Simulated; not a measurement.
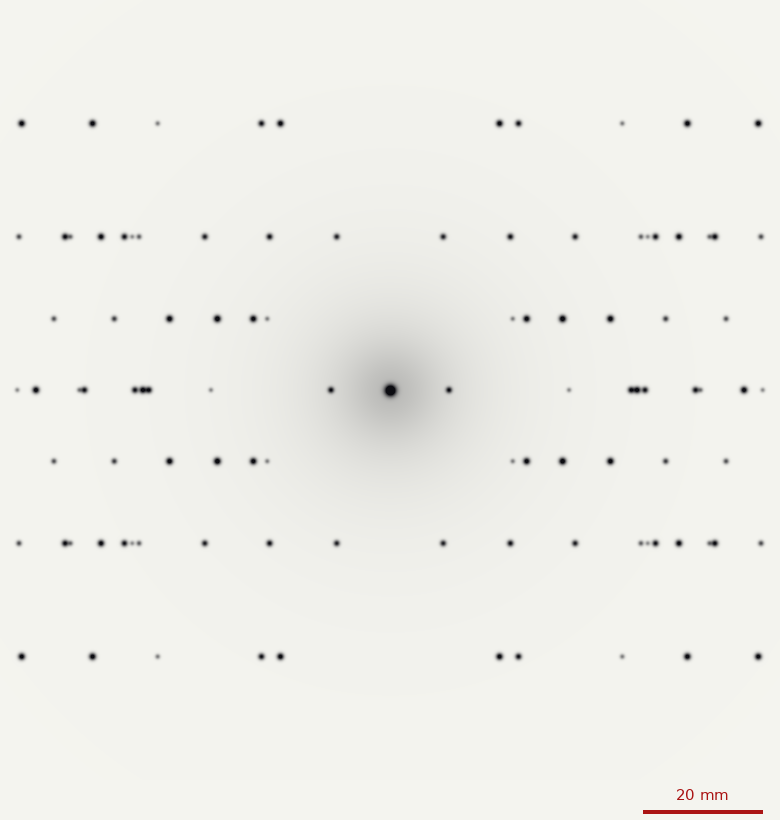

Simulated X-ray rotation photograph: Cu Kα radiation (λ = 1.5418 Å), cylindrical film of radius 57.3 mm unrolled, rotation axis vertical and normal to the beam, kinematic intensities without Lorentz or polarisation factors, the film spanning ±63° about the beam; spots down to d = 1.37 Å.

### What lattice repeat along the rotation axis do the layer lines give?

The first layer line lies 12.1 mm from the equator, so tan ν = 0.210, sin ν = 0.206 and the period is λ/sin ν = 7.49 Å. Further lines follow at 25.9, 45.0 mm.

The crystal is CmI₂, space group P-3m1 (No. 164), a = 4.323 Å, c = 8.856 Å (hexagonal axes). Structure: coordinates from a relaxation at fixed volume with DFT PBE, scalar-relativistic, plane waves, PAW; the starting structure was generated, so it need not be a known form of this composition.

### About which axis was it rotated?

About [210] (or an equivalent direction), whose length in the conventional cell is 7.487 Å.

Time and hardware: the PBE fixed-volume relaxation behind this (3 atoms in its input) needed 1.7 min of wall time on 2 threads (processor not recorded). The program was a development build.
